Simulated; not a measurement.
# H4O2Sn: molecular dynamics, part 2 of 2

Aim: follow the molecule's vibrations and see whether its bonds hold. The start is relaxed first. Runs: 250 steps of 0.5 fs under a Langevin thermostat, set from 700 K to 1400 K by a schedule; 250 steps of 1 fs at constant energy, with velocities drawn for 200 K. SMILES of the start: [OH][SnH2][OH].

RKS r2SCAN-D4/def2-SVP. Earlier steps stand in the parts before.

### Step 8. Positions and forces

Positions (Å) and forces (eV/Å):

```xyz
7
time_fs=15.5 T=206 dE=0.2866
Sn   -0.165    0.032   -0.117    0.372   -0.531    1.626
O    -0.414    0.175    1.932   -0.307    1.376   -2.407
H    -0.225   -0.507    2.541    0.484   -1.600    0.899
O     1.787   -0.047   -0.631   -0.829    0.503    0.277
H     1.938   -0.987   -0.694    0.541   -0.755   -0.160
H    -0.591    1.615   -0.325   -0.327    0.575   -0.439
H    -0.872   -1.412   -0.808    0.066    0.432    0.203
7
time_fs=31.0 T=266 dE=0.1960
Sn   -0.160    0.030   -0.097   -0.041   -0.373   -0.835
O    -0.507    0.110    1.883    0.489   -0.517   -0.686
H    -0.057   -0.707    2.151   -0.136    0.023    0.639
O     1.768   -0.082   -0.620    0.010    0.247    0.361
H     2.114   -0.881   -1.034   -0.252   -0.180    0.105
H    -0.560    1.561   -0.628   -0.226    0.512   -0.085
H    -0.951   -1.290   -0.965    0.157    0.288    0.501
7
time_fs=47.0 T=250 dE=0.3369
Sn   -0.146    0.040   -0.092   -1.433   -1.125   -1.106
O    -0.555   -0.028    1.794    0.401   -0.520    2.148
H    -0.275   -0.781    2.377   -0.241    0.919   -1.013
O     1.738   -0.132   -0.648    0.445   -0.827   -0.508
H     1.794   -0.872   -1.293    0.149    0.493    0.519
H    -0.605    1.537   -0.691   -0.146    0.502    0.075
H    -1.257   -1.294   -0.610    0.825    0.559   -0.116
7
time_fs=62.5 T=460 dE=0.3215
Sn   -0.150    0.062   -0.123    0.482   -1.780    0.317
O    -0.609   -0.084    1.827    0.685   -1.037    0.719
H    -0.392   -0.905    2.362   -0.235    1.323   -1.251
O     1.812   -0.262   -0.677   -0.989   -0.500   -0.927
H     1.784   -0.775   -1.542    0.007    0.768    1.474
H    -0.582    1.641   -0.354   -0.158    0.697   -0.232
H    -1.015   -1.324   -0.780    0.209    0.529   -0.099
7
time_fs=78.0 T=485 dE=0.3449
Sn   -0.153    0.091   -0.134    1.187    0.393    0.544
O    -0.637   -0.075    1.843    0.673   -0.722   -1.122
H    -0.337   -0.970    2.092   -0.203    0.272    0.246
O     1.790   -0.359   -0.632   -0.562    0.706    1.415
H     1.815   -0.707   -1.521   -0.189   -0.321   -0.572
H    -0.477    1.734   -0.284   -0.025    0.387   -0.091
H    -0.788   -0.931   -1.266   -0.880   -0.715   -0.421
7
time_fs=94.0 T=568 dE=0.2930
Sn   -0.161    0.135   -0.152    0.181    1.512    0.614
O    -0.528   -0.089    1.743   -0.500    0.879    0.356
H    -0.319   -0.897    2.185    0.306   -1.091    0.384
O     1.705   -0.384   -0.459    0.500    1.238    2.171
H     1.646   -0.884   -1.226    0.379   -1.857   -2.608
H    -0.253    1.821   -0.258   -0.029    0.248   -0.051
H    -1.194   -0.629   -1.150   -0.838   -0.929   -0.865
7
time_fs=109.5 T=597 dE=0.1917
Sn   -0.201    0.177   -0.181    1.146   -0.351    0.535
O    -0.425   -0.103    1.761   -0.497    0.788    0.083
H    -0.280   -0.998    2.053    0.138   -0.709    0.133
O     1.704   -0.415   -0.323    0.296   -0.416   -0.459
H     2.064   -1.274   -0.634   -0.763    0.685    0.177
H    -0.099    1.843   -0.317   -0.035    0.362   -0.102
H    -1.350   -0.651   -1.080   -0.285   -0.359   -0.366
7
time_fs=125.0 T=519 dE=0.5782
Sn   -0.211    0.191   -0.216    0.307   -1.104    1.316
O    -0.412   -0.161    1.855   -0.457    2.011   -1.768
H    -0.331   -1.100    1.883    0.096   -1.510    0.222
O     1.711   -0.399   -0.224   -0.096   -3.233    0.530
H     1.752   -1.410    0.091   -0.100    3.305   -1.004
H    -0.086    1.801   -0.769   -0.195   -0.033    0.255
H    -1.280   -0.921   -1.130    0.445    0.564    0.450
```

Reading of run 1. The set-point goes from 700 to 1400 K in 125 fs, and the last tenth of the run averages 558 K. Such a rate, of order 10^16 K/s, is far beyond any furnace or quench, and the atoms lag the set-point. No bond forms or breaks.

### Step 9. Run 2

250 steps of 1 fs at constant energy, with velocities drawn for 200 K, from the relaxed start. H is given a mass of 3.016 u.

Contents of input.yaml:

```yaml
crystal:
  periodic: [false, false, false]
  atoms:
    - { symbol: Sn, position_ang: [-0.172565, 0.037836, -0.113681] }
    - { symbol: O, position_ang: [-0.337796, 0.215704, 1.861952] }
    - { symbol: H, position_ang: [-0.250153, -0.632017, 2.318478] }
    - { symbol: O, position_ang: [1.751187, -0.065413, -0.612693] }
    - { symbol: H, position_ang: [2.137612, -0.931699, -0.42587] }
    - { symbol: H, position_ang: [-0.685272, 1.535605, -0.725569] }
    - { symbol: H, position_ang: [-0.978613, -1.393516, -0.626316] }
basis:
  gaussian: { orbitals: def2-SVP }
hamiltonian:
  xc: r2scan
  dispersion: d4
md:
  timestep: 1.0
  n_steps: 250
  ensemble: nve
  temperature: 200.0
  initial_velocities: maxwell_boltzmann
  seed: 477031
  masses: [{ species: H, mass: 3.016 }]
```

Started as:

```bash
dft run input.yaml --threads 2 --pin off --max-ram 3072MiB --backend cpu --events-out ev --progress --plain --runs-dir out
```

The program printed, cut to the lines that bear on the results:

```text
Warning: RAYON_NUM_THREADS=2 ignored (pool sized by the plan → 2); use --threads N
[...]
Functional definition: r2SCAN
[...]
809 factors; their error is unknown
[...]
mean field -9987.39362511 eV, -367.0299460243 hartree, gradient 4.1e-5 eV, S^2 0.000000; 0 other end points of the search recorded, 0 dependent functions left out
[...]
reference -9987.39363646 eV, -367.0299464413 hartree; 21, 21 occupied and 53, 53 virtual orbitals, 809 factors
md step     0: t =     0.00 fs  T =   200.0 K  F+E_penalty+E_count = -9987.41751933 eV  E_kin = 0.129260 eV  conserved = -9987.28825933 eV  (25 SCF iters)
[...]
md step    18: t =    18.00 fs  T =    34.0 K  F+E_penalty+E_count = -9987.30969132 eV  E_kin = 0.022000 eV  conserved = -9987.28769179 eV  (27 SCF iters)
[...]
md step    36: t =    36.00 fs  T =   137.2 K  F+E_penalty+E_count = -9987.37685165 eV  E_kin = 0.088657 eV  conserved = -9987.28819426 eV  (28 SCF iters)
[...]
md step    54: t =    54.00 fs  T =    65.5 K  F+E_penalty+E_count = -9987.33009658 eV  E_kin = 0.042358 eV  conserved = -9987.28773846 eV  (28 SCF iters)
[...]
md step    72: t =    72.00 fs  T =   119.8 K  F+E_penalty+E_count = -9987.36541682 eV  E_kin = 0.077409 eV  conserved = -9987.28800822 eV  (28 SCF iters)
md step    73: t =    73.00 fs  T =   110.2 K  F+E_penalty+E_count = -9987.35905243 eV  E_kin = 0.071201 eV  conserved = -9987.28785157 eV  (28 SCF iters)
md step    74: t =    74.00 fs  T =   102.6 K  F+E_penalty+E_count = -9987.35405148 eV  E_kin = 0.066298 eV  conserved = -9987.28775332 eV  (28 SCF iters)
```

### Step 10. The output, continued: dynamics from the start

Output, continued, cut to the lines that bear on the results:

```text
md step    75: t =    75.00 fs  T =    99.3 K  F+E_penalty+E_count = -9987.35194320 eV  E_kin = 0.064169 eV  conserved = -9987.28777417 eV  (28 SCF iters)
[...]
md step    99: t =    99.00 fs  T =   128.3 K  F+E_penalty+E_count = -9987.37105682 eV  E_kin = 0.082898 eV  conserved = -9987.28815876 eV  (27 SCF iters)
[...]
md step   123: t =   123.00 fs  T =   115.5 K  F+E_penalty+E_count = -9987.36248423 eV  E_kin = 0.074665 eV  conserved = -9987.28781888 eV  (28 SCF iters)
[...]
md step   147: t =   147.00 fs  T =    38.8 K  F+E_penalty+E_count = -9987.31298559 eV  E_kin = 0.025058 eV  conserved = -9987.28792736 eV  (28 SCF iters)
[...]
md step   170: t =   170.00 fs  T =   145.0 K  F+E_penalty+E_count = -9987.38183734 eV  E_kin = 0.093712 eV  conserved = -9987.28812504 eV  (27 SCF iters)
md step   171: t =   171.00 fs  T =   132.7 K  F+E_penalty+E_count = -9987.37372797 eV  E_kin = 0.085763 eV  conserved = -9987.28796527 eV  (28 SCF iters)
```

### Step 11. The output, continued: dynamics from the start

The log, continued, cut to the lines that bear on the results:

```text
md step   172: t =   172.00 fs  T =   119.8 K  F+E_penalty+E_count = -9987.36525228 eV  E_kin = 0.077437 eV  conserved = -9987.28781513 eV  (28 SCF iters)
[...]
md step   191: t =   191.00 fs  T =   126.3 K  F+E_penalty+E_count = -9987.36976570 eV  E_kin = 0.081619 eV  conserved = -9987.28814645 eV  (28 SCF iters)
[...]
md step   210: t =   210.00 fs  T =    71.9 K  F+E_penalty+E_count = -9987.33437777 eV  E_kin = 0.046444 eV  conserved = -9987.28793348 eV  (28 SCF iters)
[...]
md step   229: t =   229.00 fs  T =    88.6 K  F+E_penalty+E_count = -9987.34505950 eV  E_kin = 0.057274 eV  conserved = -9987.28778596 eV  (28 SCF iters)
[...]
md step   248: t =   248.00 fs  T =   115.2 K  F+E_penalty+E_count = -9987.36249699 eV  E_kin = 0.074441 eV  conserved = -9987.28805560 eV  (28 SCF iters)
md step   249: t =   249.00 fs  T =   114.3 K  F+E_penalty+E_count = -9987.36175110 eV  E_kin = 0.073871 eV  conserved = -9987.28788013 eV  (26 SCF iters)
[...]
md step   250: t =   250.00 fs  T =   115.0 K  F+E_penalty+E_count = -9987.36204832 eV  E_kin = 0.074314 eV  conserved = -9987.28773476 eV  (26 SCF iters)
Total energy: -9987.36205963 eV, -367.0287860143 hartree
Atom 0 at    -0.170527     0.037086    -0.107818 Å, force    -0.044706     0.024263    -0.581404 eV/Å
Atom 1 at    -0.359858     0.229872     1.856466 Å, force     0.014202     0.501153    -0.253286 eV/Å
Atom 2 at    -0.240715    -0.651705     2.192805 Å, force     0.057732    -0.775561     0.747627 eV/Å
Atom 3 at     1.746953    -0.086111    -0.661218 Å, force    -0.131147     0.065248     0.100339 eV/Å
Atom 4 at     2.219122    -0.853723    -0.309220 Å, force    -0.092659     0.006271    -0.004246 eV/Å
Atom 5 at    -0.698552     1.558498    -0.659998 Å, force     0.049884    -0.089827    -0.123862 eV/Å
Atom 6 at    -0.997005    -1.410522    -0.627118 Å, force     0.146694     0.268453     0.114831 eV/Å
Dipole moment:    -0.114052    -0.520983    -0.020106 e Å
```

It took 8.4 min on 2 threads of Arm Neoverse V2, shared host; peak memory 0.16 GiB.

### Step 12. What the atoms did

The trajectory, every 13 steps (energies from step 0):

```
time (fs)  T (K)  potential energy change (meV/atom)  total energy change (meV/atom)
      0.0    200                                 0.0                            0.00
     13.0     71                                11.9                            0.04
     26.0     74                                11.7                            0.06
     39.0    113                                 8.1                            0.07
     52.0     56                                13.3                            0.07
     65.0    145                                 5.1                            0.02
     78.0     99                                 9.3                            0.02
     91.0    115                                 7.9                            0.03
    104.0    105                                 8.8                            0.05
    117.0     60                                13.0                            0.08
    130.0    136                                 5.9                            0.06
    143.0     50                                13.9                            0.06
    156.0     96                                 9.6                            0.02
    169.0    153                                 4.3                            0.01
    182.0     89                                10.3                            0.04
    195.0    125                                 7.0                            0.06
    208.0     68                                12.2                            0.08
    221.0     76                                11.5                            0.06
    234.0     94                                 9.8                            0.03
    247.0    114                                 8.0                            0.02
    250.0    115                                 7.9                            0.07
```

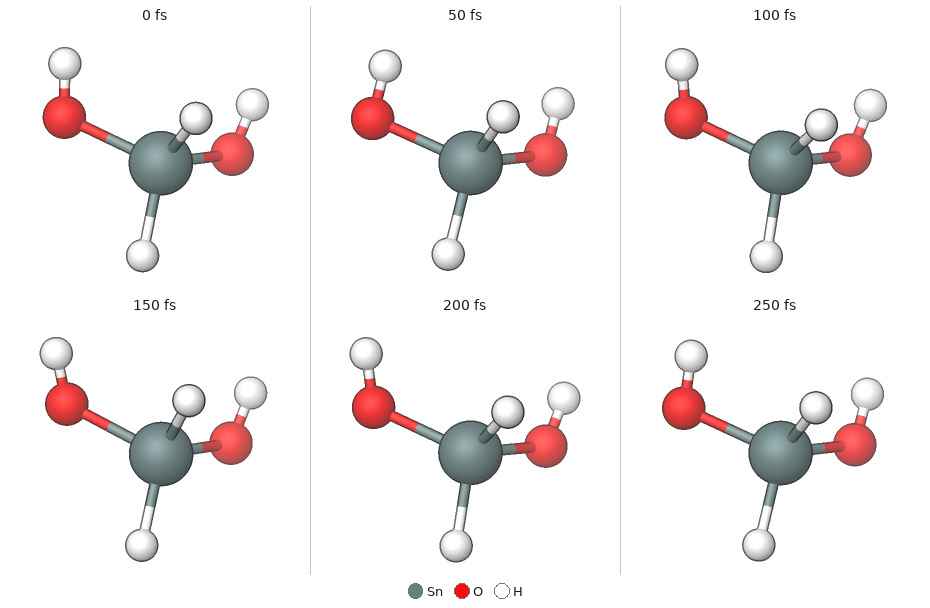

The system at six times, viewed from a chosen angle. Sticks join atoms within a bonding distance in each frame.

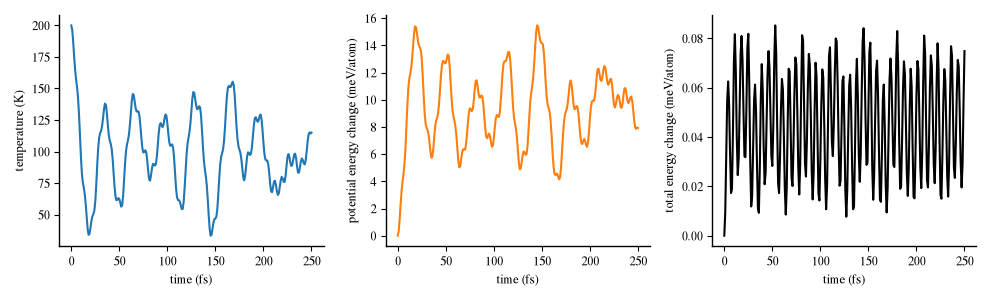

Time series of the run, each on its own scale.

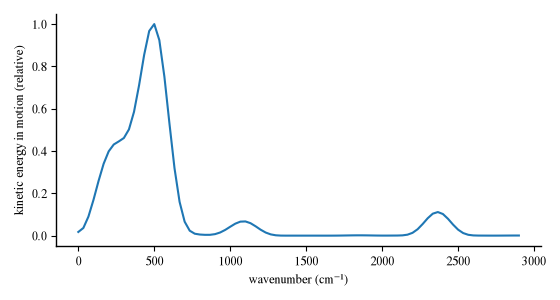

Power spectrum of the mass-weighted velocities; a run of 250 fs resolves no finer than about 270 cm⁻¹.

Maxima of the velocity power spectrum (cm⁻¹, relative height; resolution about 270 cm⁻¹): 500 (100), 2370 (11).

### Step 13. Positions and forces

Extended XYZ, with forces in eV/Å:

```xyz
7
time_fs=31.0 T=116 dE=0.0544
Sn   -0.166    0.049   -0.104    0.033   -0.433   -0.348
O    -0.403    0.184    1.864    0.252   -0.496    0.520
H    -0.177   -0.628    2.373   -0.190    0.687   -0.593
O     1.738   -0.106   -0.689   -0.022    0.142    0.247
H     2.126   -0.918   -0.334    0.069    0.000   -0.052
H    -0.721    1.488   -0.815    0.004    0.061    0.147
H    -0.859   -1.431   -0.652   -0.146    0.039    0.079
7
time_fs=62.0 T=131 dE=0.0448
Sn   -0.164    0.037   -0.113   -0.410    0.066    0.167
O    -0.403    0.216    1.857    0.411   -0.743    0.379
H    -0.167   -0.631    2.295   -0.226    0.673   -0.205
O     1.740   -0.081   -0.654    0.116    0.074   -0.028
H     2.212   -0.875   -0.367   -0.091   -0.040    0.019
H    -0.704    1.565   -0.623    0.075   -0.047   -0.176
H    -1.052   -1.379   -0.534    0.125    0.017   -0.156
7
time_fs=94.0 T=121 dE=0.0516
Sn   -0.181    0.029   -0.115    0.237    0.109   -0.137
O    -0.286    0.213    1.860   -0.096    0.739   -0.389
H    -0.309   -0.557    2.420   -0.013   -0.697    0.195
O     1.757   -0.032   -0.595   -0.139   -0.224    0.043
H     2.138   -0.900   -0.402    0.079    0.027   -0.015
H    -0.565    1.560   -0.754   -0.150   -0.044    0.122
H    -1.028   -1.346   -0.743    0.083    0.090    0.181
7
time_fs=125.0 T=132 dE=0.0440
Sn   -0.181    0.037   -0.119    0.023   -0.025   -0.112
O    -0.241    0.228    1.864   -0.103    0.388   -0.378
H    -0.382   -0.648    2.216   -0.082   -0.588    0.533
O     1.752   -0.060   -0.548    0.114    0.123   -0.204
H     2.156   -0.930   -0.429   -0.107   -0.018    0.034
H    -0.754    1.523   -0.727    0.096   -0.069   -0.027
H    -0.966   -1.416   -0.666    0.060    0.188    0.153
7
time_fs=156.0 T=96 dE=0.0674
Sn   -0.171    0.046   -0.122   -0.302   -0.493    0.478
O    -0.294    0.175    1.862   -0.015    0.123    0.272
H    -0.394   -0.641    2.383    0.058    0.222   -0.483
O     1.761   -0.058   -0.592   -0.161   -0.081   -0.052
H     2.041   -0.964   -0.393    0.193    0.052   -0.040
H    -0.794    1.493   -0.765    0.105   -0.030    0.033
H    -0.967   -1.464   -0.453    0.122    0.207   -0.209
7
time_fs=188.0 T=103 dE=0.0629
Sn   -0.171    0.036   -0.100    0.223   -0.043   -0.871
O    -0.349    0.239    1.865   -0.032   -1.102    0.377
H    -0.378   -0.682    2.218    0.005    0.895   -0.011
O     1.736   -0.073   -0.673    0.017    0.130    0.084
H     2.241   -0.859   -0.428   -0.147   -0.046    0.074
H    -0.615    1.527   -0.791   -0.070   -0.033    0.083
H    -0.943   -1.403   -0.706    0.005    0.199    0.265
7
time_fs=219.0 T=80 dE=0.0777
Sn   -0.159    0.030   -0.111   -0.632   -0.052    0.428
O    -0.395    0.204    1.870    0.140    0.344   -0.203
H    -0.364   -0.531    2.492    0.077   -0.242   -0.286
O     1.731   -0.057   -0.707    0.113   -0.135    0.137
H     2.199   -0.817   -0.335    0.049   -0.016   -0.045
H    -0.622    1.583   -0.636   -0.013   -0.078   -0.037
H    -1.100   -1.347   -0.618    0.266    0.180    0.006
7
time_fs=250.0 T=115 dE=0.0555
Sn   -0.171    0.037   -0.108   -0.045    0.024   -0.581
O    -0.360    0.230    1.857    0.014    0.501   -0.253
H    -0.241   -0.652    2.193    0.058   -0.776    0.748
O     1.747   -0.086   -0.661   -0.131    0.065    0.100
H     2.219   -0.854   -0.309   -0.093    0.006   -0.004
H    -0.699    1.558   -0.660    0.050   -0.090   -0.124
H    -0.997   -1.411   -0.627    0.147    0.269    0.115
```

On run 2: The temperature starts at 200 K and averages 99 K in the second half, where it ranges from 33 to 155 K; a mean near half the start is what vibrations about a minimum give, since they share energy equally between motion and strain. The total energy strays from its start by at most 0.09 meV/atom, 0.9 % of the mean kinetic energy, which is good for a step of 1 fs. The bonding pattern survives the run.

### Step 14. Results

This closing draws on all 2 parts.

| quantity | value |
| --- | --- |
| relaxation of the start | 17 moves, 0.205 eV lower |
| run 1: length | 250 steps of 0.5 fs |
| run 1: temperature, first and last step | 600 and 519 K |
| run 1: temperature, second half | mean 521 K, from 281 to 724 K |
| run 1: potential energy, second half | +47 meV/atom from this run's first step |
| run 1: bonds formed or broken | 0 |
| run 2: length | 250 steps of 1 fs |
| run 2: temperature, first and last step | 200 and 115 K |
| run 2: temperature, second half | mean 99 K, from 33 to 155 K |
| run 2: potential energy, second half | +9 meV/atom from this run's first step |
| run 2: largest change of the total energy | 0.09 meV/atom |
| run 2: bonds formed or broken | 0 |

Mean temperatures of the second halves: 521 K, 99 K. No bond formed or broke in any run. A run of 250 fs with 7 atoms shows the motion but fixes no equilibrium value.
